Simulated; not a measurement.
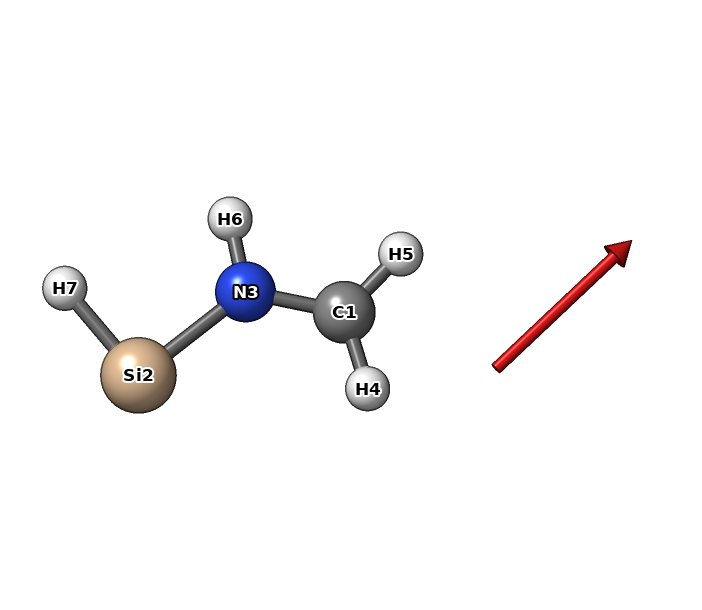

The arrow beside the molecule shows the direction of the dipole moment, from the negative to the positive end (its length means nothing). State: neutral, doublet. The geometry was computed by an optimisation with PBE-D4/def2-SVP. No frequency run is at hand to confirm it as a minimum. Method: UKS PBE-D4/def2-SVP.

Question: How large is the dipole moment?

Answer: 3.16 D; it points from the side of Si2, H7 to the side of H5 (the outermost atoms at the two ends).

Time and hardware: the run behind this (7 atoms in its input) needed 17 s of wall time on 2 threads of Arm Neoverse V1. The host was shared, so the time is rough. The program was a development build.
